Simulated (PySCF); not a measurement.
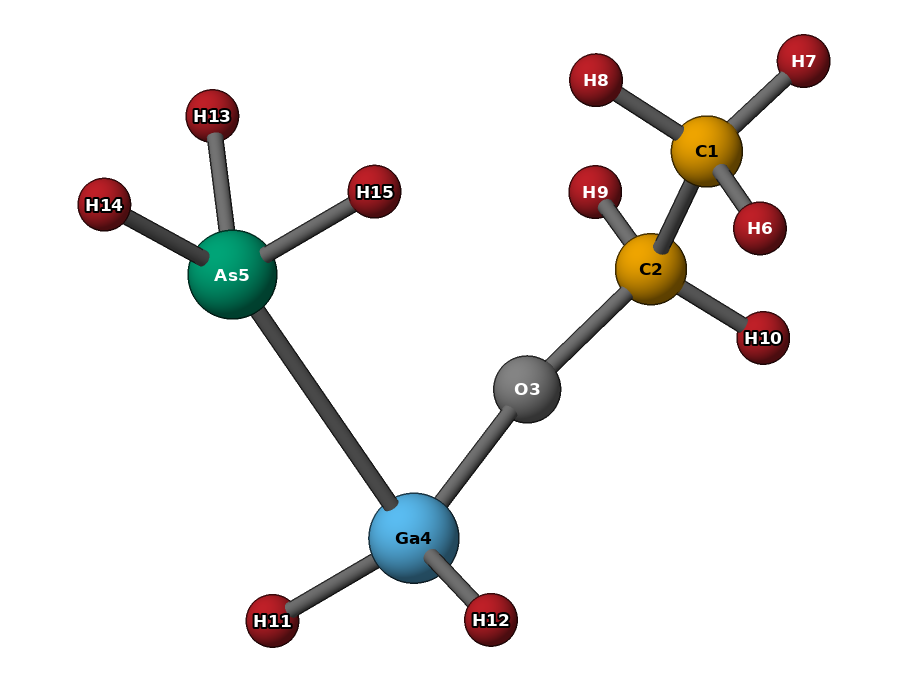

The questions are on isotropic NMR shieldings of the H atoms. Geometry: an image of a reaction path computed with GFN2-xTB, not a minimum. Method: GIAO PBE0/pcSseg-1 NMR shielding, non-relativistic, gas phase (PySCF 2.14.0).

List the isotropic NMR shieldings of the H atoms.

```csv
atom,σ (ppm)
H6,30.21
H7,30.61
H8,30.52
H9,27.14
H10,27.24
H11,26.72
H12,26.29
H13,29.07
H14,28.37
H15,29.01
```

The PBE0/pcSseg-1 NMR shielding run behind this (15 atoms in its input) took 26 s on one thread of Intel Xeon Platinum 8375C, with a peak memory of 0.92 GiB. The host was shared, so the time is rough.
